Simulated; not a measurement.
Run report: Be⁺, atomic calculation

System: the Be⁺ ion in the configuration 1s1.5 2s1 2p0.5 (open shells shared over both j by 2j + 1).
Method: Dirac Kohn-Sham, LDA (Slater exchange, Perdew-Wang correlation), spin-unpolarised, spherical densities, finite nucleus (the in-house radial solver).

**Input file**
```
Z 4
configuration 1s1.5 2s1 2p0.5
relativity Dirac
functional lda,pw
spin unpolarised
j_filling average
nucleus finite rms 2.519 fm
c 137.035999084
```

Energies in input and log are in hartree, lengths in bohr (the nuclear radius in fm).

Hardware: 1 CPU thread, shared host.

The run was one of a batch that the task file lists, launched with:
```bash
python <driver script> task.json out
```

**Output**
```
1s1/2   1   1.5000          -4.88548690
2s1/2   1   1.0000          -0.57873357
2p1/2   1   0.1667          -0.43621183
2p3/2   1   0.3333          -0.43611357
Etot -12.007119462652387
Ekin 11.907163917479355
Encl -26.52685618518848
Eh 4.464479501183285
Exc -1.851906696126548
err 1.6804296284654883e-11
it 13
```

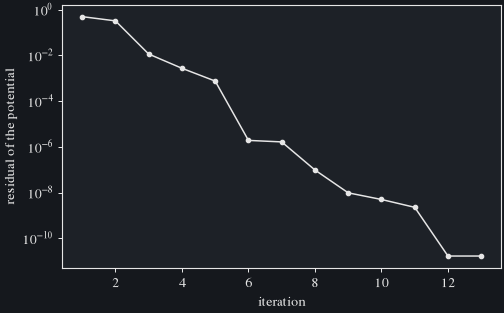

Convergence: residual of the potential against the iteration. The residual falls almost steadily, with no more than small rises or pauses. It goes from 0.50 to 1.7×10⁻¹¹ in 13 steps.

**Slater integrals of the outer shells (hartree)**

| integral | value |
| --- | --- |
| F0(2p3/2,2p3/2) | 0.4399 |
| F2(2p3/2,2p3/2) | 0.2055 |
| F0(2p3/2,2p1/2) | 0.4400 |
| F2(2p3/2,2p1/2) | 0.2055 |
| G0(2p3/2,2p1/2) | 0.4399 |
| G2(2p3/2,2p1/2) | 0.2055 |
| F0(2p3/2,2s1/2) | 0.4333 |
| G1(2p3/2,2s1/2) | 0.2677 |
| F0(2p3/2,1s1/2) | 0.6145 |
| G1(2p3/2,1s1/2) | 0.0689 |
| F0(2p1/2,2p1/2) | 0.4400 |
| F2(2p1/2,2p1/2) | 0.2055 |
| F0(2p1/2,2s1/2) | 0.4334 |
| G1(2p1/2,2s1/2) | 0.2677 |

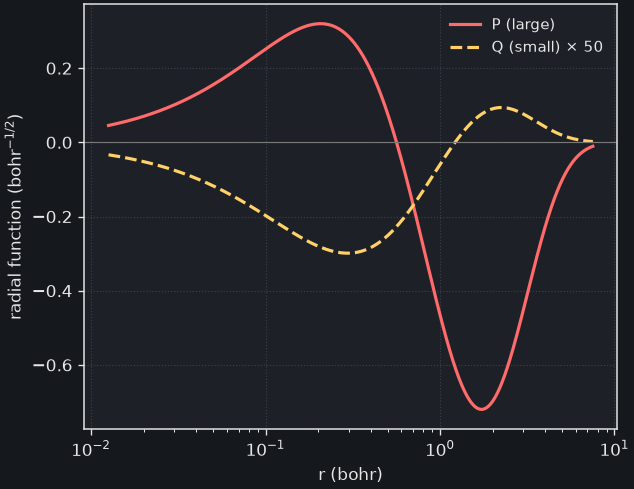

The large and small radial components of one occupied spinor. It is 2s1/2. The spinor has κ = −1: the large component has l = 0 and 1 radial node (r = 0.563 bohr), the small one has l = 1. The small component carries 0.0025 % of the norm; ⟨r⟩ = 2.10 bohr and the eigenvalue is −15.7 eV. The nodes of P give n − l − 1 and its extent picks the shell; Q has as many nodes as P for κ < 0 and one more for κ > 0.

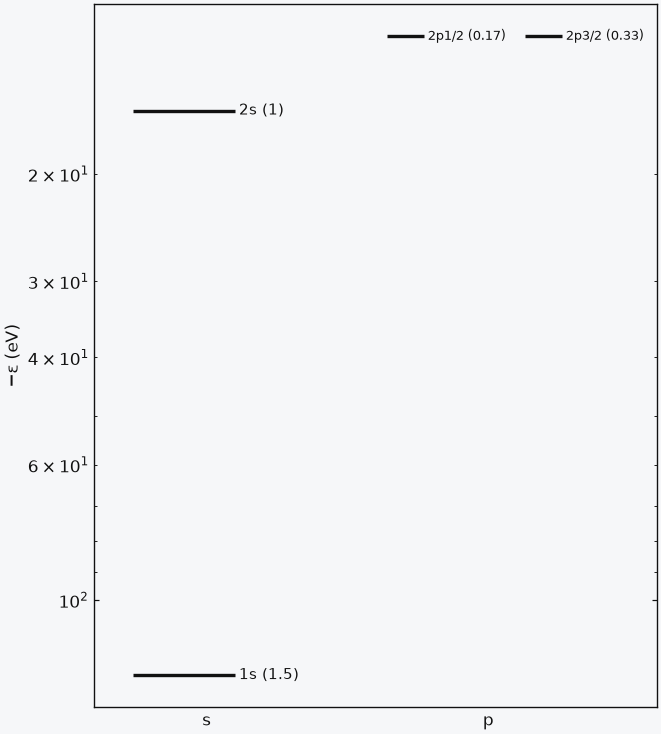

All occupied levels, on a logarithmic scale of binding energy, are drawn (occupations in brackets, the lower j at the left of each column). The highest occupied level is 2p3/2 at −11.9 eV. The highest 3 occupied levels, from the top down, are 2p3/2 (−11.9 eV), 2p1/2 (−11.9 eV), 2s (−15.7 eV). Spin-orbit splittings: 2p 0.00267 eV.

**Results in brief**

- outcome: converged
- total energy: −12.007119 hartree
- kinetic energy: 11.907164 hartree
- electron–nucleus energy: −26.526856 hartree
- Hartree energy: 4.464480 hartree
- exchange–correlation energy: −1.851907 hartree
- radius at density 0.001 e/bohr³: 3.54 bohr
- SCF iterations: 13

Cost: the run behind this needed 0.06 s on one thread (processor not recorded).
